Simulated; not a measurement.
# Br on Fe(100): change of the work function, part 3 of 7

Aim: the work function of Fe(100) at several coverages of Br (hollow site), and the dipole that each adsorbate carries.

Plane-wave DFT, PBE, built-in PAW (the session's first sound run).

So far, work function, upper face (eV): step 2 (the clean slab) 3.86.

## (3) Adsorbate added, k-mesh 5×5×1, coverage 0.25 ML (continued)

The density of states has structure finer than the step of the table below, so its rows give means over 0.5 eV, whole bins alone (the curve runs from -8 to 1.98 eV). Peaks (eV: height): total -1.38: 101, -1.32: 71.6, -1.26: 88.0, -1.17: 86.2, -1.05: 111, -0.96: 80.5, 1.80: 74.9; up -3.19: 60.1, -1.50: 43.4, -1.38: 50.9, -1.26: 60.3, -1.17: 70.5, -1.05: 69.1, -0.96: 50.7; down -1.38: 50.5, -1.32: 41.3, -1.05: 41.6, 1.41: 43.5, 1.56: 46.2, 1.80: 71.2, 1.89: 62.2.

Density of states against energy, zero at the Fermi level; means over each step; values in states/eV a cell:

| energy (eV) | total | up | down |
| --- | --- | --- | --- |
| -7.5 | 1.22 | 0.688 | 0.533 |
| -7.0 | 1.84 | 0.898 | 0.942 |
| -6.5 | 1.84 | 1.24 | 0.602 |
| -6.0 | 3.67 | 1.97 | 1.70 |
| -5.5 | 4.50 | 2.95 | 1.55 |
| -5.0 | 9.57 | 6.58 | 2.99 |
| -4.5 | 16.5 | 11.8 | 4.73 |
| -4.0 | 21.4 | 18.6 | 2.87 |
| -3.5 | 25.0 | 20.4 | 4.61 |
| -3.0 | 34.8 | 29.1 | 5.77 |
| -2.5 | 38.1 | 26.1 | 12.0 |
| -2.0 | 32.2 | 21.1 | 11.1 |
| -1.5 | 46.7 | 25.8 | 20.9 |
| -1.0 | 55.4 | 33.2 | 22.2 |
| -0.5 | 30.2 | 14.6 | 15.5 |
| 0.0 | 21.5 | 6.00 | 15.5 |
| 0.5 | 21.5 | 3.68 | 17.8 |
| 1.0 | 21.9 | 4.04 | 17.9 |
| 1.5 | 32.4 | 2.46 | 29.9 |

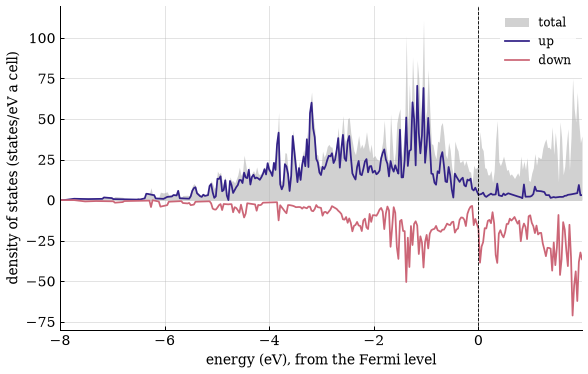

Density of states, plotted against energy. Down spins are drawn negative.

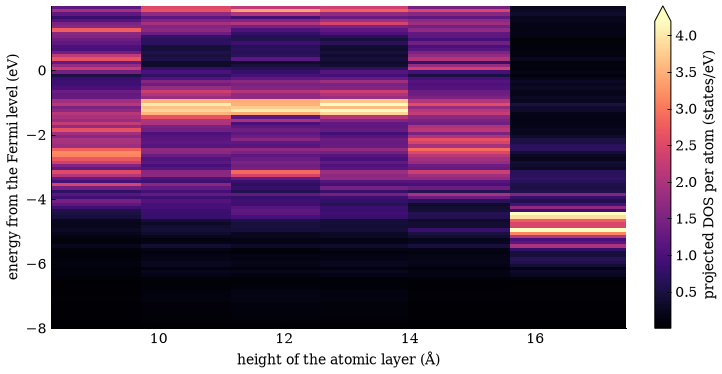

Projected DOS per atom over height of the atomic layer and energy from the Fermi level. Layers: Fe4 Fe4 Fe4 Fe4 Fe4 Br from below.

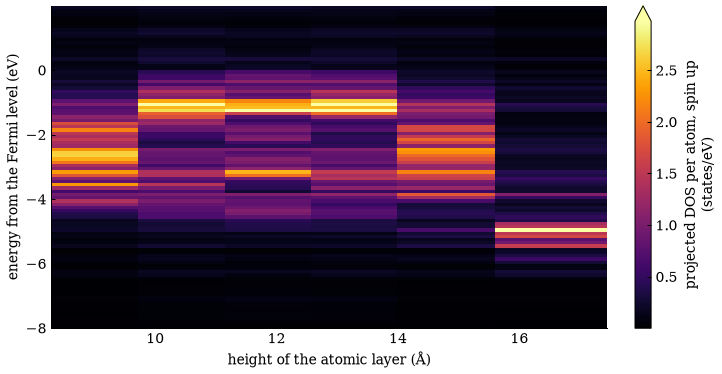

Projected DOS per atom, spin up over height of the atomic layer and energy from the Fermi level. Layers: Fe4 Fe4 Fe4 Fe4 Fe4 Br from below.

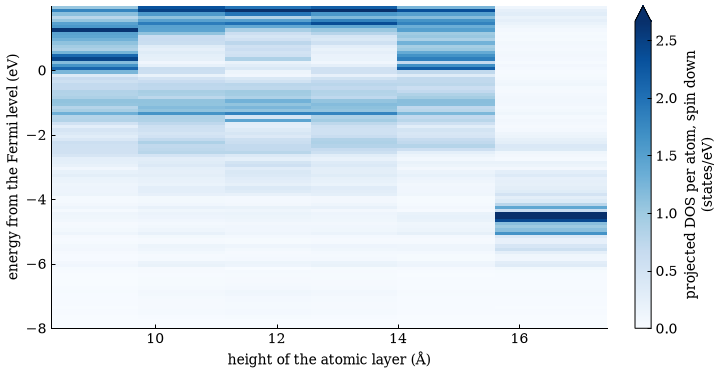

Projected DOS per atom, spin down over height of the atomic layer and energy from the Fermi level. Layers: Fe4 Fe4 Fe4 Fe4 Fe4 Br from below.

Site moment by atom:

| atom | site moment (μB) |
| --- | --- |
| Fe1 | 2.97 |
| Fe2 | 2.44 |
| Fe3 | 2.45 |
| Fe4 | 2.42 |
| Fe5 | 2.90 |
| Fe6 | 2.97 |
| Fe7 | 2.39 |
| Fe8 | 2.45 |
| Fe9 | 2.40 |
| Fe10 | 2.90 |
| Fe11 | 2.97 |
| Fe12 | 2.39 |
| Fe13 | 2.45 |
| Fe14 | 2.40 |
| Fe15 | 2.90 |
| Fe16 | 2.97 |
| Fe17 | 2.39 |
| Fe18 | 2.45 |
| Fe19 | 2.19 |
| Fe20 | 2.90 |
| Br21 | 0.06 |

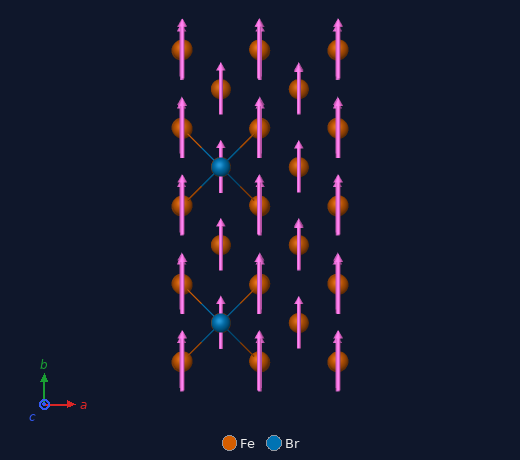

Site moment as arrows, the longest 2.97 μB. Up and down stand for the sign. Arrows give size and sign along the axis of quantisation, drawn up and down the page. Bonds to atoms that aren't drawn are left out. 1×2×1 cells are drawn. Some periodic images of atoms are drawn too.

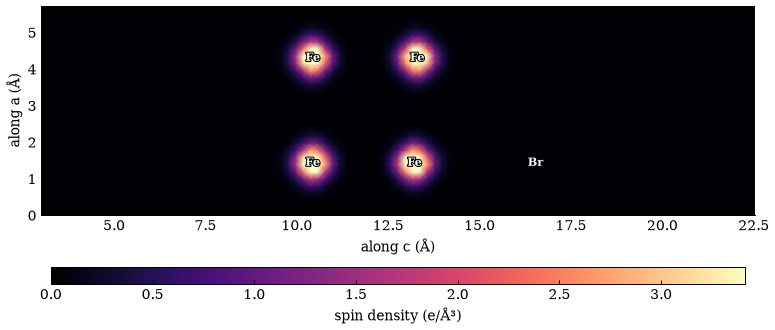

Spin density in the ca plane at fractional y = 0.250, with atoms of Fe and Br within 0.2 Å of it. The far vacuum is left out of the map.

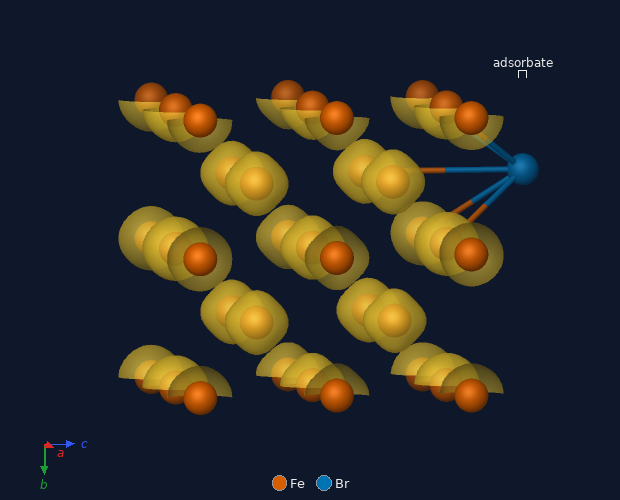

Surface of spin density = 0.63 e/Å³, which holds about 70 % of the integral of its size. Bonds to atoms that aren't drawn are left out.

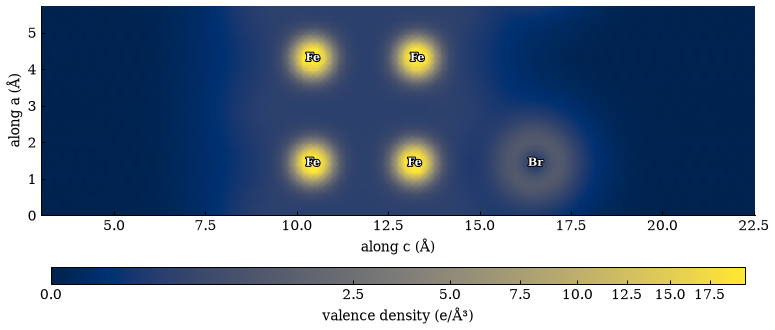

Valence density in the ca plane at fractional y = 0.250, with atoms of Fe and Br within 0.2 Å of it. It is the smooth field of the valence electrons, not physical close to the nuclei. The colour scale is stretched toward low values. The far vacuum is left out of the map.

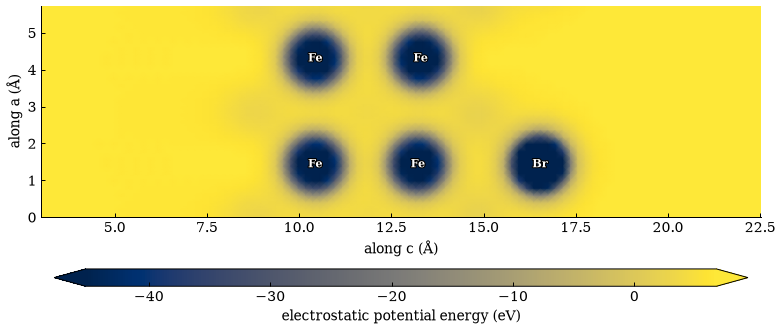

Electrostatic potential energy in the ca plane at fractional y = 0.250, with atoms of Fe and Br within 0.2 Å of it. With pseudopotentials it is smooth inside the atoms' cores, unlike the true potential. The far vacuum is left out of the map.

The relaxation took 5 steps and lowered the energy by 0.076 eV; the largest force on the free atoms ends at 0.0037 eV/Å.

By hand: a sheet of dipoles makes a step −p/(ε₀A) in the electron's potential. With e/ε₀ = 180.95 V·Å, p = -0.07712 e·Å and A = 32.95 Å², that is −180.95 × (-0.07712) / 32.95 = +0.424 eV, and the two vacuum levels of the run differ by +0.424 eV.

The covered face has 4.29 eV, +0.44 eV against the clean one; the bare back face has moved by +0.04 eV, a measure of how thin the slab is.

## (4) The covered slab, k-mesh 5×5×1, coverage 0.5 ML

System of this step: Br/Fe(100). The cell holds 22 atoms: 20 Fe and 2 Br. Its edges and angles: a = 5.740 Å, b = 5.740 Å, c = 25.333 Å, α = 90.0°, β = 90.0°, γ = 90.0°. Vacuum lies along c.

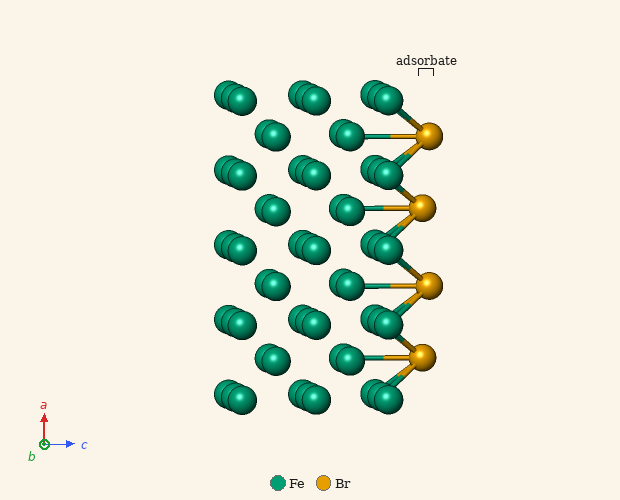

The cell of this step (iron teal, bromine orange). Bonds to atoms that aren't drawn are left out. 2×1×1 cells are drawn. Some periodic images of atoms are drawn too.

Another coverage, to see how the dipoles act on each other as their distance changes.

File input.yaml:

```yaml
crystal:
  lattice:
    - [5.74, 0.0, 0.0]
    - [0.0, 5.74, 0.0]
    - [0.0, 0.0, 25.3334265449]
  atoms:
    - { symbol: Fe, position: [0.0, 0.0, 0.3552618507], spin: 2.97 }
    - { symbol: Fe, position: [0.25, 0.25, 0.4119063792], spin: 2.38 }
    - { symbol: Fe, position: [0.0, 0.0, 0.4678738623], spin: 2.5 }
    - { symbol: Fe, position: [0.25, 0.25, 0.5246654936], spin: 2.31 }
    - { symbol: Fe, position: [0.0, 0.0, 0.577716009], spin: 2.92 }
    - { symbol: Fe, position: [0.0, 0.5, 0.3552618507], spin: 2.97 }
    - { symbol: Fe, position: [0.25, 0.75, 0.4119063792], spin: 2.38 }
    - { symbol: Fe, position: [0.0, 0.5, 0.4678738623], spin: 2.5 }
    - { symbol: Fe, position: [0.25, 0.75, 0.5246654936], spin: 2.31 }
    - { symbol: Fe, position: [0.0, 0.5, 0.577716009], spin: 2.92 }
    - { symbol: Fe, position: [0.5, 0.0, 0.3552618507], spin: 2.97 }
    - { symbol: Fe, position: [0.75, 0.25, 0.4119063792], spin: 2.38 }
    - { symbol: Fe, position: [0.5, 0.0, 0.4678738623], spin: 2.5 }
    - { symbol: Fe, position: [0.75, 0.25, 0.5246654936], spin: 2.31 }
    - { symbol: Fe, position: [0.5, 0.0, 0.577716009], spin: 2.92 }
    - { symbol: Fe, position: [0.5, 0.5, 0.3552618507], spin: 2.97 }
    - { symbol: Fe, position: [0.75, 0.75, 0.4119063792], spin: 2.38 }
    - { symbol: Fe, position: [0.5, 0.5, 0.4678738623], spin: 2.5 }
    - { symbol: Fe, position: [0.75, 0.75, 0.5246654936], spin: 2.31 }
    - { symbol: Fe, position: [0.5, 0.5, 0.577716009], spin: 2.92 }
    - { symbol: Br, position: [0.25, 0.25, 0.6447381493] }
    - { symbol: Br, position: [0.75, 0.75, 0.6447381493] }
magnetization:
  spin_polarized: true
kpoints:
  mp_grid: { grid: [5, 5, 1] }
hamiltonian:
  xc: pbe
scf:
  occupations: { method: fermi_dirac, width: 0.1 }
  convergence: { dr2_threshold: 1.0e-08 }
efield:
  axis: 3
  dipole_correction: true
  ramp_position: 0.97
  ramp_width: 0.06
relax:
  f_tol: 0.02
  max_steps: 60
  constraints: [{ sites: [0, 1, 5, 6, 10, 11, 15, 16] }]
output:
  bader: true
  dos: { projected: true, e_range: [-8, 4] }
  write_potential: true
  write_density: true
  volumetric_format: npy
```

On the command line:

```bash
$ dft run input.yaml --threads 4 --pin off --max-ram 12288MiB --backend cpu --events-out ev --progress --plain --runs-dir out
```

Numbers of over 12 decimals in the logs are rounded to 6 here.

The log of the run:

```text
[...]
Crystal: 22 atoms, lattice volume = 834.676 Å³
Basis set: ecut = 420 eV, 16377 PW (Γ), exchange–correlation on 80×80×360 points (8 copies of the dense FFT grid, shifted against one another)
Bands: 232, of which v1, the nominal top of the filled ones, is band 167 counted from 1 (166 counted from 0)
Symmetry: 16 space group operations
k-points: 6 of 25
[...]
Starting moments: Σ|m| = 52.32 μB on 20 of 22 sites
[...]
SCF iter   1: F=—  HF=-95167.490678 eV  |F-HF|=—  |Δ(HF+E_count)|=         —  Δρ=3.77e-2 (↑1.40e-2 ↓3.77e-2)  dr2=7.28e1  dr2_m=2.68e0  M=50.999 μB ∫|m|=51.597 μB  β_m=1.00  ethr=3.10e-3  p=-0.000 e·Å  D=-5.60e-7 V/Å  ΔV_dip=0.00 eV  dr2_dipole=1.27e0  V_vac-E_F(+/−)=7.21/7.21 eV  ⟨swp⟩=10.6  Hψ=15467  notcnv=0  defer=147
[...]
SCF iter  18: F=-95169.993449 eV  HF=-95169.993449 eV  |F-HF|=1.72e-9  |Δ(HF+E_count)|=   4.61e-9  Δρ=2.42e-7 (↑1.85e-7 ↓2.42e-7)  dr2=1.91e-9  dr2_m=5.92e-11  M=52.066 μB ∫|m|=54.426 μB  ethr=1.00e-12  p=-0.093 e·Å  D=-2.03e-2 V/Å  ΔV_dip=0.51 eV  dr2_dipole=4.35e-10  V_vac-E_F(+/−)=4.41/3.90 eV  ⟨swp⟩=15.6  Hψ=19954  notcnv=0
SCF 1 converged in 18 iterations: F = -95169.993449 eV  dr2 = 1.91e-9
[...]
relax step   1: F+E_penalty+E_count = -95169.99344856 eV  Δ(F+E_penalty+E_count) = +0.000e0 eV  max|allowed force component| = 7.447e-1 eV/Å  Δτ_max = 0.0000 Å  (18 SCF iters, accepted)
[...]
SCF iter  13: F=-95170.100459 eV  HF=-95170.100459 eV  |F-HF|=2.47e-9  |Δ(HF+E_count)|=   4.98e-9  Δρ=3.02e-7 (↑2.83e-7 ↓3.02e-7)  dr2=2.62e-9  dr2_m=3.44e-10  M=52.403 μB ∫|m|=54.775 μB  ethr=1.00e-12  p=-0.124 e·Å  D=-2.70e-2 V/Å  ΔV_dip=0.68 eV  dr2_dipole=3.92e-10  V_vac-E_F(+/−)=4.58/3.90 eV  ⟨swp⟩=12.7  Hψ=17725  notcnv=0
SCF 2 converged in 13 iterations: F = -95170.100459 eV  dr2 = 2.62e-9
[...]
relax step   2: F+E_penalty+E_count = -95170.10045931 eV  Δ(F+E_penalty+E_count) = -1.070e-1 eV  max|allowed force component| = 4.657e-1 eV/Å  Δτ_max = 0.1044 Å  (13 SCF iters, accepted)
SCF iter   1: F=—  HF=-95170.138880 eV  |F-HF|=—  |Δ(HF+E_count)|=         —  Δρ=2.70e-3 (↑2.13e-3 ↓2.70e-3)  dr2=5.87e-2  dr2_m=3.43e-2  M=52.680 μB ∫|m|=55.081 μB  β_m=1.00  ethr=4.26e-4  p=-0.124 e·Å  D=-2.70e-2 V/Å  ΔV_dip=0.68 eV  dr2_dipole=4.00e-3  V_vac-E_F(+/−)=4.58/3.90 eV  ⟨swp⟩=4.3  Hψ=6119  notcnv=0  defer=295
[...]
SCF iter  13: F=-95170.146085 eV  HF=-95170.146085 eV  |F-HF|=5.68e-10  |Δ(HF+E_count)|=   1.62e-9  Δρ=1.75e-7 (↑9.56e-8 ↓1.75e-7)  dr2=3.92e-10  dr2_m=5.83e-11  M=52.744 μB ∫|m|=55.156 μB  ethr=1.00e-12  p=-0.137 e·Å  D=-2.97e-2 V/Å  ΔV_dip=0.75 eV  dr2_dipole=7.34e-12  V_vac-E_F(+/−)=4.65/3.90 eV  ⟨swp⟩=11.6  Hψ=17338  notcnv=0
SCF 3 converged in 13 iterations: F = -95170.146085 eV  dr2 = 3.92e-10
relax step   3: F+E_penalty+E_count = -95170.14608464 eV  Δ(F+E_penalty+E_count) = -4.563e-2 eV  max|allowed force component| = 3.217e-2 eV/Å  Δτ_max = 0.0873 Å  (13 SCF iters, accepted)
SCF iter   1: F=—  HF=-95170.146885 eV  |F-HF|=—  |Δ(HF+E_count)|=         —  Δρ=1.04e-4 (↑1.03e-4 ↓1.04e-4)  dr2=1.08e-3  dr2_m=4.53e-5  M=52.732 μB ∫|m|=55.144 μB  β_m=1.00  ethr=1.07e-6  p=-0.137 e·Å  D=-2.97e-2 V/Å  ΔV_dip=0.75 eV  dr2_dipole=4.49e-4  V_vac-E_F(+/−)=4.65/3.90 eV  ⟨swp⟩=3.0  Hψ=5393  notcnv=0  defer=33
[...]
SCF iter  10: F=-95170.146349 eV  HF=-95170.146349 eV  |F-HF|=2.07e-9  |Δ(HF+E_count)|=   1.98e-9  Δρ=2.63e-7 (↑2.31e-7 ↓2.63e-7)  dr2=2.37e-9  dr2_m=1.56e-10  M=52.728 μB ∫|m|=55.140 μB  ethr=2.21e-12  p=-0.133 e·Å  D=-2.89e-2 V/Å  ΔV_dip=0.73 eV  dr2_dipole=5.28e-11  V_vac-E_F(+/−)=4.63/3.90 eV  ⟨swp⟩=9.8  Hψ=17392  notcnv=0
SCF 4 converged in 10 iterations: F = -95170.146349 eV  dr2 = 2.37e-9
relax step   4: F+E_penalty+E_count = -95170.14634864 eV  Δ(F+E_penalty+E_count) = -2.640e-4 eV  max|allowed force component| = 4.315e-3 eV/Å  Δτ_max = 0.0092 Å  (10 SCF iters, accepted)
[...]
SCF converged after 10 iterations
Magnetization: 52.7276 μB (193.3638 up, 140.6362 down)
Absolute magnetization: 55.1403 μB (∫|ρ↑−ρ↓|, with the PAW one-centre terms)
[...]
Per-site moments (μB) at R_I (Å): [(2.970900, 1.025266), (2.446257, 1.025266), (2.406815, 1.012925), (2.337014, 1.012925), (2.895591, 1.021560), (2.970900, 1.025266), (2.405652, 1.025266), (2.406815, 1.012925), (2.494420, 1.021560), (2.895591, 1.021560), (2.970900, 1.025266), (2.405652, 1.025266), (2.406815, 1.012925), (2.494420, 1.021560), (2.895591, 1.021560), (2.970900, 1.025266), (2.446257, 1.025266), (2.406815, 1.012925), (2.337014, 1.012925), (2.895591, 1.021560), (0.071881, 1.119055), (0.071881, 1.119055)]
Free energy (F): -95170.146349 eV
[...]
Internal energy: -95169.396456 eV  (E = F + TS)
E sigma→0 (E₀):  -95169.771402 eV
Entropy (-TS):   -0.749892 eV (-34.086 meV/atom)
Fermi energy:    2.748126 eV
Dipole field:    D = -0.028897 V/Å  (p = -0.133292 e·Å, saw-weighted, corrected)
Work function:   Φ+ = 4.6311 eV   Φ− = 3.8990 eV
[...]
--- Forces (eV/Å), atoms counted from 1 ---
  atom   1  Fe    -0.00000000    -0.00000000     0.43078978
  atom   2  Fe    -0.00000000     0.00000000    -0.41311559
  atom   3  Fe    -0.00000000     0.00000000     0.00027709
  atom   4  Fe     0.00000000     0.00000000     0.00041400
  atom   5  Fe     0.00000000    -0.00000000    -0.00247607
  atom   6  Fe    -0.00000000     0.00000000     0.43078978
  atom   7  Fe     0.00000000     0.00000000    -0.44961688
  atom   8  Fe    -0.00000000    -0.00000000     0.00027709
  atom   9  Fe    -0.00000000     0.00000000     0.00083629
  atom  10  Fe     0.00000000     0.00000000    -0.00247607
  atom  11  Fe    -0.00000000     0.00000000     0.43078978
  atom  12  Fe     0.00000000     0.00000000    -0.44961688
  atom  13  Fe    -0.00000000    -0.00000000     0.00027709
  atom  14  Fe    -0.00000000    -0.00000000     0.00083629
  atom  15  Fe     0.00000000     0.00000000    -0.00247607
  atom  16  Fe    -0.00000000    -0.00000000     0.43078978
  atom  17  Fe    -0.00000000    -0.00000000    -0.41311559
  atom  18  Fe    -0.00000000     0.00000000     0.00027709
  atom  19  Fe     0.00000000     0.00000000     0.00041400
  atom  20  Fe     0.00000000    -0.00000000    -0.00247607
  atom  21  Br    -0.00000000    -0.00000000     0.00431539
  atom  22  Br    -0.00000000    -0.00000000     0.00431539
  max |Σ_I F_I| component: 2.96e-5 eV/Å
--- Band table (eV; the first three rows and the last of 12) ---
  k-point 0 ↑: bands = [... 163 lower, 1.3901, 1.4064, 1.4888, 1.4888, 1.4929, 1.5523, 1.6119, 1.6826, ... 61 higher]
  k-point 1 ↑: bands = [... 163 lower, 1.4314, 1.4332, 1.4714, 1.4786, 1.5119, 1.5669, 1.6124, 1.6161, ... 61 higher]
  k-point 2 ↑: bands = [... 163 lower, 1.3992, 1.4110, 1.4241, 1.4901, 1.5014, 1.5157, 1.5562, 1.5713, ... 61 higher]
  k-point 5 ↓: bands = [... 163 lower, 4.1423, 4.1423, 4.1797, 4.2177, 4.2763, 4.2912, 4.3109, 4.3177, ... 61 higher]
--- Relaxed structure (4 steps of the walk, 4 accepted, 0 SCFs on fresh bases) ---
  F+E_penalty+E_count = -95170.14634864 eV   max|allowed force component| = 4.315e-3 eV/Å
  atoms:
    - { symbol: Fe, position: [0.0, 0.0, 0.3552618507] }
    - { symbol: Fe, position: [0.25, 0.25, 0.411906] }
    - { symbol: Fe, position: [0, 0, 0.468618] }
    - { symbol: Fe, position: [0.25, 0.25, 0.523192] }
    - { symbol: Fe, position: [0, 0, 0.580878] }
    - { symbol: Fe, position: [0.0, 0.5, 0.3552618507] }
    - { symbol: Fe, position: [0.25, 0.750000, 0.411906] }
    - { symbol: Fe, position: [0, 0.5, 0.468618] }
    - { symbol: Fe, position: [0.25, 0.750000, 0.524850] }
    - { symbol: Fe, position: [0, 0.5, 0.580878] }
    - { symbol: Fe, position: [0.5, 0.0, 0.3552618507] }
    - { symbol: Fe, position: [0.750000, 0.25, 0.411906] }
    - { symbol: Fe, position: [0.5, 0, 0.468618] }
    - { symbol: Fe, position: [0.750000, 0.25, 0.524850] }
    - { symbol: Fe, position: [0.5, 0, 0.580878] }
    - { symbol: Fe, position: [0.5, 0.5, 0.3552618507] }
    - { symbol: Fe, position: [0.750000, 0.750000, 0.411906] }
    - { symbol: Fe, position: [0.5, 0.5, 0.468618] }
    - { symbol: Fe, position: [0.750000, 0.750000, 0.523192] }
    - { symbol: Fe, position: [0.5, 0.5, 0.580878] }
    - { symbol: Br, position: [0.25, 0.25, 0.651943] }
    - { symbol: Br, position: [0.750000, 0.750000, 0.651943] }
--- Bader charges: 22 sites ---
  site symbol  charge [e]  shift [e]    m [muB]
     0     Fe      0.0527     0.0001     3.1148
     1     Fe     -0.0530     0.0001     2.3870
     2     Fe      0.0124     0.0001     2.3634
     3     Fe     -0.0177     0.0000     2.2888
     4     Fe      0.2941     0.0004     2.9134
     5     Fe      0.0527     0.0001     3.1148
     6     Fe     -0.0611     0.0001     2.3481
     7     Fe      0.0124     0.0001     2.3634
     8     Fe     -0.0527     0.0000     2.4309
     9     Fe      0.2941     0.0004     2.9134
    10     Fe      0.0527     0.0001     3.1148
    11     Fe     -0.0611     0.0001     2.3481
    12     Fe      0.0124     0.0001     2.3634
    13     Fe     -0.0528     0.0000     2.4309
    14     Fe      0.2941     0.0004     2.9134
    15     Fe      0.0527     0.0001     3.1148
    16     Fe     -0.0530     0.0001     2.3870
    17     Fe      0.0124     0.0001     2.3634
    18     Fe     -0.0177     0.0000     2.2888
    19     Fe      0.2941     0.0004     2.9134
    20     Br     -0.5337     0.0009     0.1255
    21     Br     -0.5337     0.0009     0.1255
  estimated error of the sums over rays = 3.7e-4 e
```

Wall time 4.8 min (4 threads of Intel Xeon 6975P-C (Granite Rapids), shared host); peak memory 5 GiB.

[end of part 3 of 7]

[Logs are printed without paths, hosts, clocks, repeated set-up lines and the standing remarks that a program may print on its own settings, such as how far it seeks lower states.]

[Hosts, paths, dates, database ids (printed as entryN), source tags and the programs' standing remarks are cut or masked in the printed files.]

[Maps of the electrostatic potential energy from the program leave out the sawtooth potential of an applied field or a dipole correction, so their vacuum need not be flat; planar profiles and work functions include it.]
